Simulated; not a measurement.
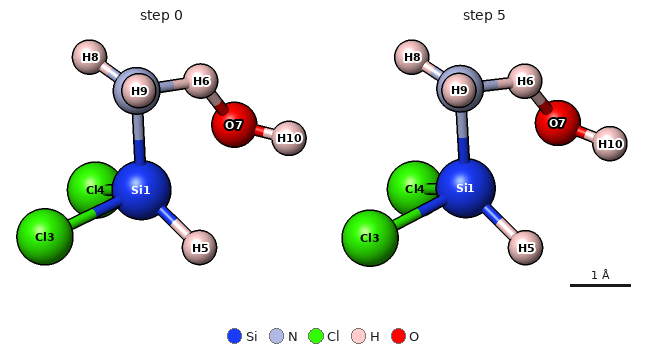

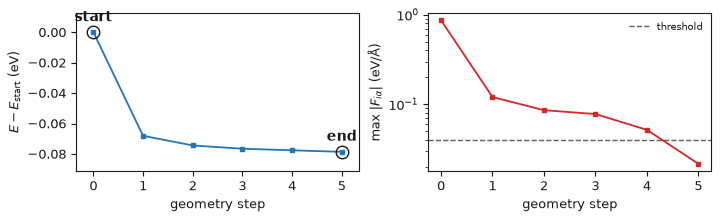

First and last geometry of a constrained relaxation of SiNH₅OCl₂, with the history of the run. Style: ball-and-stick. Shown at a tilt.

The reaction that was planned forms Si1–O7, N2–H6 and breaks Si1–N2, H6–O7 (atoms numbered from 1 in input order).

Method: RKS PBE0-D4/def2-SVP. (held fixed: the distance between atoms 1 (Si) and 7 (O), the distance between atoms 2 (N) and 6 (H), the distance between atoms 1 (Si) and 2 (N), the distance between atoms 6 (H) and 7 (O), counting from 1; force threshold 0.04 eV/Å; at most 150 steps)

### Did the run converge, and what did it change?

It converged. The largest move after the best rigid fit is that of an H atom, 0.12 Å. By element the largest moves are H 0.12 Å, Cl 0.06 Å, Si 0.04 Å, O 0.04 Å, N 0.04 Å. Some distances before and after: Cl–Si 2.005 → 2.059 Å, H–Si 1.452 → 1.480 Å, Cl–Si 2.116 → 2.138 Å, H–N 1.014 → 1.021 Å. Bond angles that change, for instance: H–N–H 118.9° → 122.0°, Si–N–H 115.3° → 112.5°, H–O–H 120.5° → 118.1°. The energy falls by 0.079 eV in 5 geometry steps. Largest force component left free by the constraints: 0.87 eV/Å at the start, 0.022 eV/Å at the end.

Timing: the PBE0-D4/def2-SVP run behind this (10 atoms in its input) took 17 s of wall time on 8 threads of virtual AMD Turin. The command was `dft run in.yaml --threads 8 --pin off --events-out ev --progress --plain --max-ram 19148MiB`. The host was shared, so the time is rough. The program was a development build.
